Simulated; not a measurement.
# Quasiparticle gap of MgI2/MgI2 (1T bilayer), part 2 of 2

Wanted: the gap of MgI2/MgI2 (1T bilayer) with a many-body correction, and the time that it takes.

PBE, then G0W0 on it, plane waves, PAW. Known limits of the many-body steps: finite bands, screening cutoff and k mesh; no spin-orbit coupling in G0W0.

So far. Step 3 (The PBE band structure): Over mesh and path the gap is 3.545 eV, from k = Γ to k = (0.500, 0.000, 0.000). The least direct gap found is 3.956 eV, at k = Γ. The program's warnings for this run: xc potential rough in thin density.

## (4) One-shot GW

G0W0 replaces the xc potential by a self-energy built once from the orbitals of the start. Levels are corrected in the window of bands that the input names, at points of the mesh.

This step: G0W0 on PBE, plane waves, PAW.

File input.yaml:

```yaml
crystal:
  lattice:
    - [4.1287607801, 0.0, 0.0]
    - [-2.06438039, 3.5756117217, 0.0]
    - [0.0, 0.0, 43.6]
  atoms:
    - { symbol: Mg, position: [0.0, 0.0, 0.4215036239] }
    - { symbol: I, position: [0.3333333333, 0.6666666667, 0.4599560001] }
    - { symbol: I, position: [0.6666666667, 0.3333333333, 0.3829690009] }
    - { symbol: Mg, position: [0.3333333333, 0.6666666667, 0.5785012685] }
    - { symbol: I, position: [0.0, 0.0, 0.6170309991] }
    - { symbol: I, position: [0.6666666667, 0.3333333333, 0.540040629] }
  periodic: [true, true, false]
kpoints:
  mp_grid: { grid: [3, 3, 1] }
hamiltonian:
  xc: pbe
scf:
  occupations: { method: fixed }
  convergence: { dr2_threshold: 1.0e-10 }
gw:
  n_empty_bands: 949
  ecut_chi: 75.0
  qp_bands: [v2, c2]
  qp_kpoints: band_edges
  screening: { model: contour_deformation }
```

Launch:

```
$ dft run input.yaml --threads 4 --pin off --max-ram 17510MiB --backend cpu --events-out ev --progress --plain --runs-dir out
```

Numbers of over 12 decimals in the logs are rounded to 6 here.

The log of the run:

```text
[...]
Crystal: 6 atoms, lattice volume = 643.660 Å³
Basis set: ecut = 420 eV, 12409 PW (Γ)
Bands: 53, of which v1, the nominal top of the filled ones, is band 44 counted from 1 (43 counted from 0)
Symmetry: 6 space group operations
[...]
k-points: 3 of 9 (time reversal used)
[...]
SCF iter   1: F=—  HF=-33905.285183 eV  |F-HF|=—  |Δ(HF+E_count)|=         —  Δρ=5.55e-4  dr2=5.10e-3  ethr=1.77e-3  ⟨swp⟩=8.3  Hψ=690  notcnv=0  defer=20
[...]
SCF iter  11: F=-33905.282278 eV  HF=-33905.282278 eV  |F-HF|=1.31e-10  |Δ(HF+E_count)|=  4.80e-10  Δρ=2.43e-8  dr2=5.26e-12  ethr=1.00e-12  ⟨swp⟩=38.0  Hψ=1181  notcnv=0
the search or the solves at the SCF's close seem to have found levels that the self-consistency loop had missed (the run counts 1). By its estimate they hold under 1e-12 electrons; where the run keeps them, the occupations were computed again with them
SCF 1 converged in 11 iterations: F = -33905.282278 eV  dr2 = 5.26e-12
[...]
G₀W₀ screening: q 1/3
[... further progress lines ...]
[...]
SCF converged after 11 iterations
Free energy (F): -33905.282278 eV
[...]
Internal energy: -33905.282278 eV  (E = F + TS)
E sigma→0 (E₀):  -33905.282278 eV
Fermi energy:    -6.294252 eV
[...]
--- Band table (eV) ---
  k-point 0: bands = [... 40 lower, -6.3486, -6.3486, -6.2943, -6.2943, -2.3511, -1.8631 (-1.8631°), -1.4074 (-1.4074°), -1.3439 (-1.3439°), ... 5 higher]
  k-point 1: bands = [... 40 lower, -7.0504, -6.7688, -6.7286, -6.6126, -2.3106, -2.1901, -0.9642, -0.7440, ... 5 higher]
  k-point 2: bands = [... 40 lower, -7.3210, -7.1424, -7.1329, -6.9626, -1.9587, -1.9035, -0.2476, 0.0283, ... 5 higher]
  ° read free of the cell's end (the report's vacuum.weakly_bound_levels)
--- G₀W₀: contour deformation, 6 samples at zero and on the imaginary axis and 1 off it, 9 q-points, 949 empty bands' worth ---
  eigenvalues of the whole cell's RPA ε∞ on this k-mesh (on a slab, of 1 + 4πα/V) = 1.2286, 2.3194, 2.3194; static W/v taken at q = 0 is 0.515973
  gw.qp_kpoints: band_edges: 3 of 3 stored k-points solved, in 1 pass; an edge of the gap read off the rows below is read off those points alone
    ik  band        ε_KS         Σx   Σc(E_QP)       V_xc       Z   E_QP_lin       E_QP  E_QP is
     0    43     -6.2943   -17.9449     1.7681   -15.0787  0.7866    -7.4111    -7.3923  root
     0    44     -6.2943   -17.9449     1.7681   -15.0787  0.7866    -7.4111    -7.3923  root
     0    45     -2.3511    -6.7902    -3.4087   -10.8558  0.8177    -1.6888    -1.6943  root
     0    46     -1.8631    -6.7380    -3.4530   -10.9549  0.8136    -1.0910    -1.0993  root
     1    43     -6.7286   -17.5249     1.8436   -14.5343  0.7828    -7.8978    -7.8755  root
     1    44     -6.6126   -17.6281     1.8106   -14.7039  0.7846    -7.7463    -7.7262  root
     1    45     -2.3106    -6.4259    -3.4771   -10.5927  0.8061    -1.6146    -1.6209  root
     1    46     -2.1901    -6.3068    -3.5081   -10.5162  0.8055    -1.4822    -1.4889  root
     2    43     -7.1329   -16.9568     1.8604   -13.9760  0.7822    -8.2743    -8.2532  root
     2    44     -6.9626   -17.1378     1.8057   -14.2231  0.7836    -8.0920    -8.0715  root
     2    45     -1.9587    -6.7923    -3.4126   -10.8967  0.8053    -1.2605    -1.2669  root
     2    46     -1.9035    -7.0071    -3.4365   -11.1626  0.8041    -1.1775    -1.1845  root
```

Wall time 11 min (4 threads of Arm Neoverse V1, shared host); peak memory 13 GiB.

Numbers from this step:

```
bands summed                                    : 993
plane waves in the screening matrix             : 895
q-points in the mesh                            : 9
G0W0 gap over the corrected points              : 5.698 eV
k of the valence top                            : 0, 0, 0
k of the conduction bottom                      : 0, 0, 0
starting gap on the mesh                        : 3.943 eV
Z at the valence top                            : 0.7866
Z at the conduction bottom                      : 0.8177
least direct G0W0 gap over the corrected points : 5.698 eV
```

Over all 3 irreducible mesh points the G0W0 gap is 5.698 eV, direct, at k = Γ. The PBE gap of this run on the mesh is 3.943 eV. The two states that bound the G0W0 gap lie that far apart at the start, so the correction of the gap is 5.698 − 3.943 = +1.755 eV. The start of this run differs from the step before in mesh (6×6×1 and 3×3×1).

Labels follow the order of the start: v1 is the top filled band, c1 the lowest empty one; levels that stay degenerate share a row, the window can cut a multiplet, doubted levels are not marked in this list, bands outside the window were not corrected, and the list may be a part of the corrected levels. Levels before and after the correction, in eV, zero at the valence-band top of each column:

|  | conduction bottom | valence top |
| --- | --- | --- |
| Kohn-Sham | 3.94 | 0.00 |
| G0W0 | 5.70 | 0.00 |

|  | level | occupation | energy (eV) |
| --- | --- | --- | --- |
| Kohn-Sham | Γ v2-v1 | 2 | 0.000 |
| Kohn-Sham | Γ c1 | 0 | 3.943 |
| Kohn-Sham | Γ c2 | 0 | 4.431 |
| G0W0 | Γ v2-v1 | 2 | 0.000 |
| G0W0 | Γ c1 | 0 | 5.698 |
| G0W0 | Γ c2 | 0 | 6.293 |

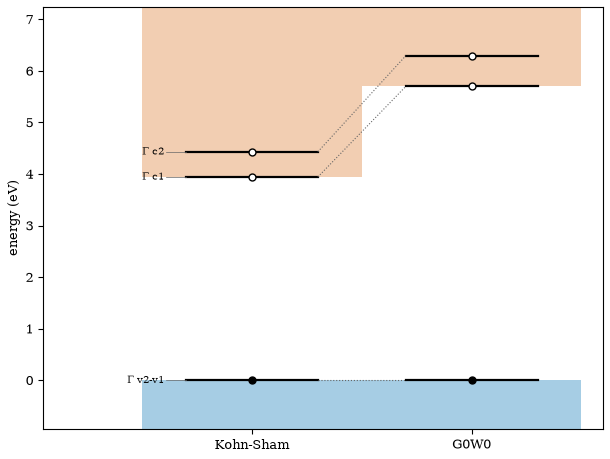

Levels before and after the correction. Shaded: valence and conduction bands. Filled marks are occupied levels, open marks empty ones.

The parts of the quasiparticle energy for the two states that bound the G0W0 gap, in eV on the run's own scale (QP = start + Σx + Σc − Vxc, with Σc at the quasiparticle energy):

| edge | k | band | start | Σx | Σc | Vxc | Z | QP |
| --- | --- | --- | --- | --- | --- | --- | --- | --- |
| valence top | Γ | 43 | −6.294 | −17.945 | 1.768 | −15.079 | 0.787 | −7.392 |
| conduction bottom | Γ | 45 | −2.351 | −6.790 | −3.409 | −10.856 | 0.818 | −1.694 |

## (5) Spin-orbit coupling in PBE

This run has two-component orbitals with spin-orbit coupling.

This step: DFT, PBE with spin-orbit coupling, plane waves, PAW.

input.yaml, the sections that differ from step 4:

```yaml
kpoints:
  mp_grid: { grid: [6, 6, 1] }
  band_path:
    path: [[0.0, 0.0, 0.0], [0.5, 0.0, 0.0], [0.3333333333, 0.3333333333, 0.0]]
    npoints: 1
scf:
  occupations: { method: fixed }
  n_extra_bands: 12
magnetization:
  noncollinear: true
  spin_orbit: true
output:
  eigenvalues: true
  forces: true
  stress: true
  write_density: true
  write_potential: true
  elf: true
  volumetric_format: npy
# crystal, hamiltonian: as in step 4
# gw: removed
```

The log of the run:

```text
[...]
non-collinear run that drives no moment, with spin-orbit: no starting moment large enough to seed its density (crystal.atoms[].spin), no starting occupations that ask for one, no magnetisation constraint and no magnetic field, so the semilocal B_xc is pinned to zero
Crystal: 6 atoms, lattice volume = 643.660 Å³
Basis set: ecut = 420 eV, 12409 PW (Γ), exchange–correlation on 60×60×600 points (8 copies of the dense FFT grid, shifted against one another)
Bands: 100, of which v1, the nominal top of the filled ones, is band 88 counted from 1 (87 counted from 0)
Symmetry: 6 space group operations + 6 with time reversal
[...]
k-points: 7 of 36 (time reversal used)
Projection manifold: j_resolved (fully-relativistic pseudo-atomic orbitals)
[...]
SCF iter   1: F=—  HF=-33918.050491 eV  |F-HF|=—  |Δ(HF+E_count)|=         —  Δρ=9.38e-3  dr2=1.06e0  dr2_m=0.00e0 (ungated)  ethr=1.23e-3  |M|=0.00e0 ∫|m|=0.00e0 μB  |m|>n=0.0e0 m-floor=0.0e0 τ_xc=0.0e0  β_m=0.30  ⟨swp⟩=2.0  Hψ=3910  notcnv=0  defer=56
[...]
spin=Noncollinear: Resta preconditioning applied to the charge; magnetization (m_x, m_y, m_z) channels mix plain (no charge-response kernel on spin).
SCF iter   2: F=—  HF=-33917.852706 eV  |F-HF|=—  |Δ(HF+E_count)|=   1.98e-1  Δρ=6.36e-3  dr2=4.04e-1  dr2_m=0.00e0 (ungated)  ethr=1.20e-3  |M|=0.00e0 ∫|m|=0.00e0 μB  |m|>n=0.0e0 m-floor=0.0e0 τ_xc=0.0e0  β_m=0.54  ⟨swp⟩=3.3  Hψ=773  notcnv=0  defer=56
[...]
site 1: m = (+0.0000, +0.0000, +0.0000) μB, |m| = 0.0000 μB  (R = 1.20 Å)
  site 2: m = (+0.0000, +0.0000, +0.0000) μB, |m| = 0.0000 μB  (R = 1.20 Å)
  site 3: m = (+0.0000, +0.0000, +0.0000) μB, |m| = 0.0000 μB  (R = 1.20 Å)
  site 4: m = (+0.0000, +0.0000, +0.0000) μB, |m| = 0.0000 μB  (R = 1.20 Å)
  site 5: m = (+0.0000, +0.0000, +0.0000) μB, |m| = 0.0000 μB  (R = 1.20 Å)
Free energy (F): -33917.787066 eV
[...]
Internal energy: -33917.787066 eV  (E = F + TS)
E sigma→0 (E₀):  -33917.787066 eV
Fermi energy:    -5.960499 eV
[...]
--- Forces (eV/Å), atoms counted from 1 ---
  atom   1  Mg     0.00000000     0.00000000    -0.02625132
  atom   2  I     -0.00000000     0.00000000     0.00491449
  atom   3  I      0.00000000    -0.00000000    -0.11419928
  atom   4  Mg     0.00000000    -0.00000000     0.02645436
  atom   5  I      0.00000000    -0.00000000     0.11402240
  atom   6  I     -0.00000000     0.00000000    -0.00494719
  max |Σ_I F_I| component: 6.53e-6 eV/Å
--- 2D stress c σ (N/m, compression-positive) ---
        2.039353      -0.000000       0.000000
       -0.000000       2.039353       0.000000
        0.000000       0.000000       0.000000
  P = ½ c Tr σ = 2.0394 N/m
--- Band table (eV; the first three rows and the last of 7) ---
  k-point 0: bands = [... 84 lower, -6.0173, -6.0173, -5.9605, -5.9605, -2.3583, -2.3583, -1.8694 (-1.8694°), -1.8694 (-1.8694°), ... 8 higher]
  k-point 1: bands = [... 84 lower, -6.3280, -6.3148, -6.1640, -6.1582, -1.6204 (-1.6204°), -1.6154 (-1.6154°), -1.4999 (-1.4999°), -1.4954 (-1.4954°), ... 8 higher]
  k-point 2: bands = [... 84 lower, -6.5728, -6.5603, -6.3959, -6.3911, -2.3193, -2.3079, -2.2006, -2.1878, ... 8 higher]
  k-point 6: bands = [... 84 lower, -7.0503, -7.0267, -6.9576, -6.9091, -1.9740, -1.9734, -1.9141, -1.9036, ... 8 higher]
  ° read free of the cell's end (the report's vacuum.weakly_bound_levels)
[key lines of the parts left out:]
SCF converged after 9 iterations
Magnetization: |M| = 0.0000 μB,  M = (+0.0000, +0.0000, +0.0000) μB
```

Elapsed: 85 s, on 4 threads; peak memory 4.1 GiB; 5.6 min of CPU time.

This step gave:

| Item | Value |
| --- | --- |
| gap | 3.189 eV |
| valence top at | Γ |
| conduction bottom at | M |
| least direct gap | 3.602 eV |
| cell height | 43.60 Å |
| thickness between outer atoms | 10.21 Å |
| ionisation potential (top face) | 5.957 eV |
| electron affinity (top face) | 2.768 eV |

Over mesh and listed points the gap is 3.189 eV, from k = Γ to k = (0.500, 0.000, 0.000). The least direct gap found is 3.602 eV, at k = Γ. PBE+SOC against PBE: 3.189 − 3.545 = −0.356 eV, with the same mesh, set of files (read in its fully relativistic form for the spin-orbit run) and cutoff, and both edges at the same k points. The spin-orbit run sees mesh and listed points alone, so its gap is an upper bound: the coupling can move an edge off these points, the more so as this crystal has no centre of inversion, and the change over the zone, its sign included where it is small, is not known.

## (6) The runs together

Each gap is the least one over the points named; times are wall times on shared hosts, not benchmarks. A G0W0 time includes the run's own self-consistent start. Runs with listed points see these and the mesh alone, so an edge that moves elsewhere is missed. Rows marked * are further runs, not shown as steps, whose inputs differ from the G0W0 step on the same start in the columns given; solver thresholds can differ too.

| level | mesh | files, cutoff | bands summed, screening | points | gap (eV) | valence top | conduction bottom | least direct gap (eV) | time |
| --- | --- | --- | --- | --- | --- | --- | --- | --- | --- |
| PBE | 6×6×1 | soft_2 PAW, 420 eV | - | mesh and path | 3.545 | Γ | (0.500, 0.000, 0.000) | 3.956 | 21 s |
| PBE+SOC | 6×6×1 | soft_2 PAW, 420 eV | - | mesh and listed points | 3.189 | Γ | (0.500, 0.000, 0.000) | 3.602 | 85 s |
| G0W0@PBE* | 3×3×1 | soft_2 PAW, 420 eV | 427, 41 eV | all 3 irreducible mesh points | 5.506 | Γ | Γ | 5.506 | 1.8 min |
| G0W0@PBE | 3×3×1 | soft_2 PAW, 420 eV | 993, 75 eV | all 3 irreducible mesh points | 5.698 | Γ | Γ | 5.698 | 11 min |

## (7) Results

| Property | Result |
| --- | --- |
| PBE gap over mesh and path | 3.545 eV, from k = Γ to k = (0.500, 0.000, 0.000) |
| G0W0@PBE gap over all 3 irreducible mesh points | 5.698 eV, direct, at k = Γ |
| PBE+SOC gap over mesh and listed points | 3.189 eV |
| GW settings | 3×3×1 mesh, 949 empty bands, screening to 75 eV |
| known limits | finite bands, screening cutoff and k mesh; no spin-orbit coupling in G0W0 |

**Reading.** Over all 3 irreducible mesh points the G0W0 gap is 5.698 eV, direct, at k = Γ. The PBE gap of this run on the mesh is 3.943 eV. The two states that bound the G0W0 gap lie that far apart at the start, so the correction of the gap is 5.698 − 3.943 = +1.755 eV. The valence state moves by −7.392 − (−6.294) = −1.098 eV and the conduction state by −1.694 − (−2.351) = +0.657 eV, on the run's own scale; with 427 bands the edge states move by −0.756 and +0.807 eV, so the split between the edges depends on the bands and cutoff. Over mesh and path, PBE puts the conduction bottom at k = (0.500, 0.000, 0.000), where no G0W0 correction was computed. The G0W0 gap over the whole zone is therefore not known from this run; at its settings it can only be equal to or under the 5.698 eV found, and no correction is carried over from another point. For the start itself the gap is 3.545 eV over mesh and path and 3.943 eV on the mesh of the G0W0 run, in runs that differ in mesh (6×6×1 and 3×3×1). From 427 bands and 41 eV to 993 bands and 75 eV the gap moves by 5.698 − 5.506 = +0.192 eV; bands and screening cutoff rise together, so their parts are not told apart. Two runs can't test a law of convergence, so the limit is not known. PBE+SOC against PBE: 3.189 − 3.545 = −0.356 eV, with the same mesh, set of files (read in its fully relativistic form for the spin-orbit run) and cutoff, and both edges at the same k points. The spin-orbit run sees mesh and listed points alone, so its gap is an upper bound: the coupling can move an edge off these points, the more so as this crystal has no centre of inversion, and the change over the zone, its sign included where it is small, is not known. What spin-orbit coupling does to the G0W0 levels was not computed, so no sum with the G0W0 gap is formed. The G0W0 runs are scalar-relativistic. No pair of G0W0 runs that differ in the mesh alone is shown (3×3×1 is a supercell whose nearest images lie 12 Å apart), so the error from the mesh is not known here. G0W0 is shown with one set of atomic data (soft_2 PAW), so the error from the files is not known here.

[Paths, hosts, dates, memory and timing lines, banners, echoed tables and standing remarks are left out of the program output.]

[Logs are printed without paths, hosts, clocks, repeated set-up lines and the standing remarks that a program may print on its own settings, such as how far it seeks lower states.]

[Runs of the session that timed out or met a known fault of the program may be left out.]

[Cells called generated may have been cut or substituted from an entry of the Crystallography Open Database or the Materials Project.]

[Hosts, paths, dates, database ids (printed as entryN), source tags and the programs' standing remarks are cut or masked in the printed files.]
